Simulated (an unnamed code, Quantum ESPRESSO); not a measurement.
# MoSi2N4, 1 layer, rectangular cell: the gap along the path at a withheld member of a series

**Set-up.** Quantum ESPRESSO 7.5, PBE, GBRV ultrasoft. Cell and atoms are first relaxed; each strained cell is then held, the other axis too, and the atoms relax in it. A periodic run with 15 Å of vacuum in the starting cell gives the vacuum levels, and bands follow along a path. The series steps strain along the second axis.

| strain along the second axis | gap along the path (eV) |
| --- | --- |
| -4 % | 2.468 |
| -3 % | 2.337 |
| -2 % | 2.213 |
| -1 % | 2.096 |
| 0 % | 1.984 |
| 1 % | 1.879 |
| 2 % | 1.780 |
| 3 % | 1.695 |

**Question.** What is the gap along the path at 4 %?

**Fit.** The rows at 2 % and 3 % give a slope of (1.695 − (1.780))/(3 − (2)) = −0.085, so a straight line gives 1.610 eV. A parabola through these and the row at 1 % gives 1.624 eV.

**The withheld run.** 1.614 eV. The line misses by −0.004 and the parabola by +0.010 eV. The line does better here.

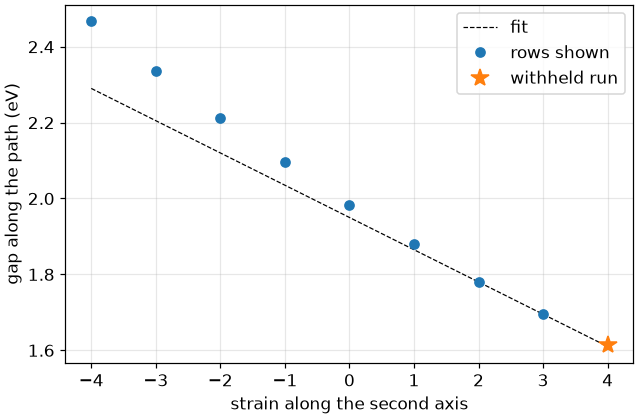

The rows shown, the fit and the withheld run.

**Limits.** Semilocal gaps are too small; the 1×1 cell can't ripple over many cells under compression as a free sheet would. No spin-orbit coupling.

Measured cost of this study's runs, whether or not they are used above (PBE, Si2MoN4, 14 atoms), all on 4 MPI ranks of Arm Neoverse V1, shared host:

| program | run | k-mesh | cutoff | runs | wall time |
| --- | --- | --- | --- | --- | --- |
| Quantum ESPRESSO's pw.x | relaxation of atoms | 12×8×1 | 50 Ry | 9 | 3.6 to 35 min each |
| Quantum ESPRESSO's pw.x | SCF | 12×8×1 | 40 Ry | 9 | 2.5 to 2.8 min each |
| Quantum ESPRESSO's pp.x | post-processing | – | – | 9 | 1.2 to 1.3 s each |
| Quantum ESPRESSO's pw.x | bands at fixed density | – | 40 Ry | 9 | 2.2 to 2.6 min each |

Each time is that of one step. Some steps read the files of earlier runs, which need not all be listed here.
